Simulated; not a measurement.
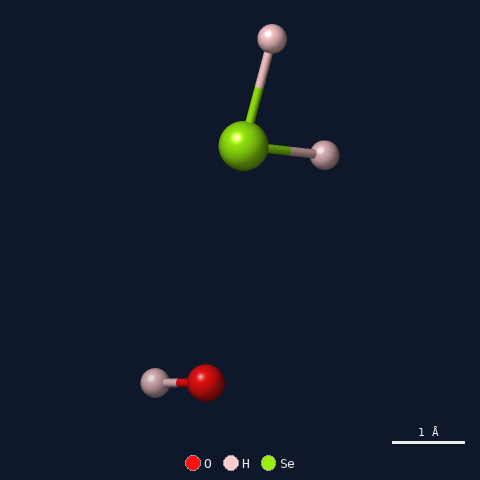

(Drawn from a calculation with the program.)

Ball-and-stick drawing of a structure. Every bond is drawn as one stick, whatever its order.

Charge −1, singlet. Geometry: a pair of rigid molecules at a changed separation.

Which formula does it have?

Answer. H3OSe(-), 5 atoms: 3 hydrogen, 1 oxygen and 1 selenium. Judged by distances it falls into 2 fragments: HO, H2Se.

Give a SMILES string for it.

Answer. [OH-].[SeH2]

Count the bonded pairs by element.

Answer. 2 Se–H, 1 O–H.

Run time: the PBE-D4/def2-TZVPPD run behind this (5 atoms in its input) needed 2.5 s (wall time) on 2 threads of Arm Neoverse V1. The host was shared, so the time is rough. The program was a development build.
